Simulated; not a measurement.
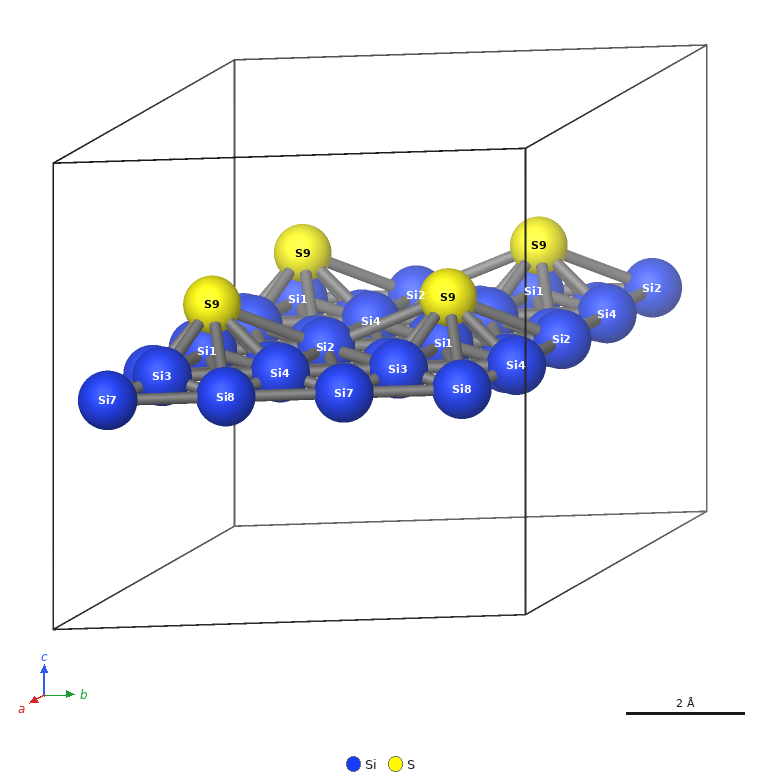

Figure 1. The input geometry (ball-and-stick view of the 2 × 2 repeat of the cell, with the vacuum cut short, seen slightly off an axis; atoms are numbered from 1 in the order of the input). An atom can appear more than once, as a periodic image. Near neighbours in the periodic cell (some may lie outside the picture): Si has 1 S at 1.12 to 2.13 Å and 12 Si at 1.20 to 2.36 Å; Si has 2 S at 2.32 Å and 12 Si at 1.20 to 2.36 Å; S has 9 Si at 1.12 to 2.32 Å.

## Run report: Si$_{8}$S, single-point calculation (part 1 of 2)

System: Si$_{8}$S (slab, 9 atoms in the cell).
Method: DFT, PBE, dispersion d3bj, plane waves, PAW, PAW set soft_1, spin-polarised.

Some settings of this run were made unusual or wrong on purpose. Figures and captions count atoms from 1; the log counts them from 0 in places.

**Input**
```yaml
crystal:
  lattice:
    - [4.07204398, 0.0, 0.0]
    - [-2.03602199, 3.52649353, 0.0]
    - [0.0, 0.0, 8.45137893]
  atoms:
    - { symbol: Si, position: [0.1666666667, 0.3333333334, 0.279935789] }
    - { symbol: Si, position: [0.1666666667, 0.8333333333, 0.279935789] }
    - { symbol: Si, position: [0.6666666667, 0.3333333334, 0.279935789] }
    - { symbol: Si, position: [0.6666666667, 0.8333333333, 0.279935789] }
    - { symbol: Si, position: [0.3333333333, 0.1666666667, 0.2504571169] }
    - { symbol: Si, position: [0.3333333333, 0.6666666666, 0.2504571169] }
    - { symbol: Si, position: [0.8333333333, 0.1666666667, 0.2504571169] }
    - { symbol: Si, position: [0.8333333333, 0.6666666667, 0.2504571169] }
    - { symbol: S, position: [0.3333333333, 0.4166666666, 0.3923188028], spin: 2.0 }
basis:
  ecutwfc: 420
kpoints:
  mp_grid: { grid: [6, 6, 1] }
hamiltonian:
  xc: pbe
  pseudopotentials: { kind: paw, paw: { folder: soft_1 } }
  dispersion: d3bj
scf:
  occupations: { method: gaussian, width: 0.1 }
  max_iter: 80
output:
  forces: true
  eigenvalues: true
magnetization:
  spin_polarized: true
efield:
  axis: 3
  dipole_correction: true
  ramp_width: 0.04
```

Machine: 1 thread of Arm Neoverse N1, 98 GiB of memory available, shared host.

Launch command:
```bash
dft run input.yaml --threads 1 --pin off --max-ram 3072MiB --backend cpu --events-out ev --progress --plain --runs-dir out
```

**Output**
```
Engine: dft, aarch64-unknown-linux-gnu
Pseudopotentials: kind: paw
Pseudopotential: Si, paw, valence charge 4, recommended cutoff 420 eV (normal), [file]
Pseudopotential: S, paw, valence charge 6, recommended cutoff 420 eV (normal), [file]
Functional definition: PBE
  parameter kappa = 0.804
  parameter beta = 0.06672455060314922
  exchange = pbe_x(kappa = kappa, mu = beta*pi^2/3)
  correlation = pbe_c(beta = beta)
Crystal: 9 atoms, lattice volume = 121.362 Å³
Basis set: ecut = 420 eV, 2369 PW (Γ), exchange–correlation on 60×60×120 points (8 copies of the dense FFT grid, shifted against one another)
Bands: 29, of which v1, the nominal top of the filled ones, is band 19 counted from 1 (18 counted from 0)
Symmetry: 2 space group operations
k-points: 13 of 36 (time reversal used)
Non-local potential: Si, projectors of the file, l = 0: 2, l = 1: 2, l = 2: 1
Non-local potential: S, projectors of the file, l = 0: 2, l = 1: 2, l = 2: 1
PAW form: soft (Blöchl's): semilocal exchange-correlation on the pseudo side does not see the compensation charge
PAW one-centre angular grid: Si, 110 points (default); XC on 64 Gauss nodes
PAW one-centre angular grid: S, 110 points (default); XC on 64 Gauss nodes
Initial density: superposition of atomic densities (neutral atoms: chi_scale 0, normalization atom)
Starting moments: Σ|m| = 2 μB on 1 of 9 sites
Initial wavefunctions: pseudopotential atomic-orbital guess
Functional: x = pbe(κ = 0.804, μ = 0.2195149727645171), c = pbe(β = 0.06672455060314922)
```
